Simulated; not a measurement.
System: LiBH4, space group Cc, 12 atoms in the cell.

```yaml
crystal:
  lattice:
    - [2.08048, -3.71156, 0.00946]
    - [2.08048, 3.71156, 0.00946]
    - [-1.10318, 0.00000, 6.60475]
  atoms:
    - { symbol: Li, position: [0.41858, 0.70242, 0.92773] }
    - { symbol: Li, position: [0.70242, 0.41858, 0.42773] }
    - { symbol: B, position: [0.65789, 0.32255, 0.05057] }
    - { symbol: B, position: [0.32255, 0.65789, 0.55057] }
    - { symbol: H, position: [0.77257, 0.63453, 0.13700] }
    - { symbol: H, position: [0.41932, 0.23341, 0.90569] }
    - { symbol: H, position: [0.91261, 0.30237, 0.99170] }
    - { symbol: H, position: [0.09118, 0.51499, 0.66650] }
    - { symbol: H, position: [0.51499, 0.09118, 0.16650] }
    - { symbol: H, position: [0.30237, 0.91261, 0.49170] }
    - { symbol: H, position: [0.63453, 0.77257, 0.63700] }
    - { symbol: H, position: [0.23341, 0.41932, 0.40569] }
```

Method: DFT PBE, scalar-relativistic, plane waves, PAW, no spin polarisation, 6×6×4 k mesh, Gaussian smearing of 0.02 eV.

What will the band structure look like? The path is Γ–Y–M–A–Γ|L2–Γ–V2.

The bands leave a gap. The gap along this path is 6.79 eV and indirect, from the valence-band top at Γ to the conduction-band bottom at L2; the smallest direct gap is 7.06 eV, at Γ. Points of the k mesh off the path narrow it to 6.60 eV. The top valence level at Γ is a single band, not degenerate (spin aside). The next level lies only 0.15 eV lower. The top valence band spans 0.6 eV and the lowest conduction band 1.2 eV. The direct gaps are 7.78 eV at M, 7.92 eV at A and 7.13 eV at Y.

The structure is an invented one, so it need not be a known or stable phase.

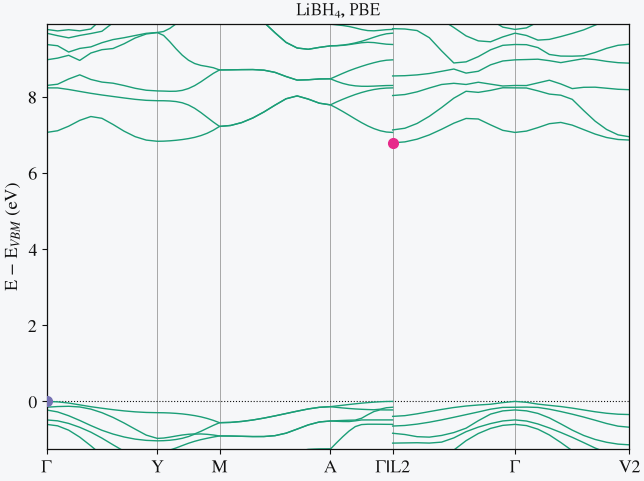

Band structure. Energies are counted from the top of the valence band.

The PBE single point behind this (12 atoms in its input) needed 84 s on one thread of Arm Neoverse V1, with a peak memory of 0.55 GiB. Command: `dft run input.yaml --threads 1 --pin off --max-ram 2560MiB --backend cpu --events-out ev --progress --plain --runs-dir out`. The host was shared, and the program was a development build.
